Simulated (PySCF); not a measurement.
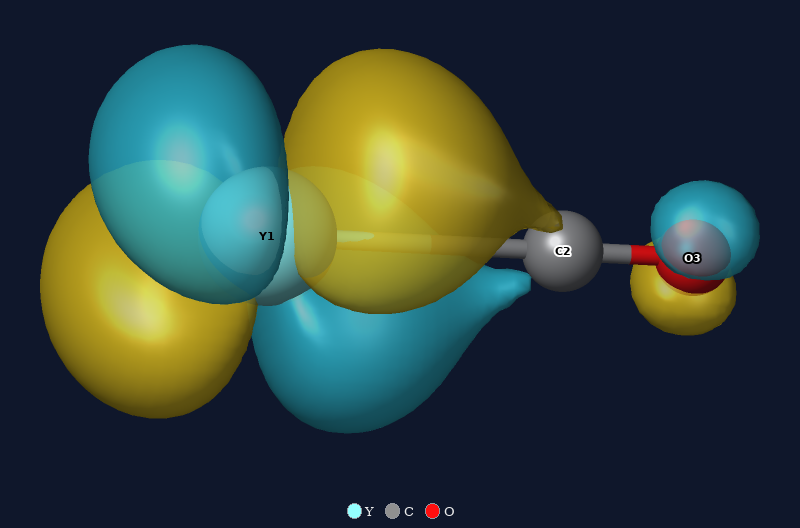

COY (charge +3). The LUMO at ±0.1 Å⁻³ᐟ² (yellow and cyan are the two phases), seen from one side.

Core potentials replace the inner electrons of Y.

The calculation used RKS PBE0, Y def2-SVP with ECP28, C def2-SVP, O def2-SVP; non-relativistic Hamiltonian with scalar-relativistic core potentials where named; density fitting (PySCF).

```xyz
3

Y     0.0000    0.0000   -0.8301
C     0.0000    0.0000    1.6842
O     0.0000    0.0000    2.7951
```

**Describe this orbital and give its energy.**

Its weight (Hirshfeld) is mainly on Y1 (about 90 %); it vanishes on the molecular axis (π type). It is one of a degenerate set, so its orientation is arbitrary. Its energy is −22.02 eV.
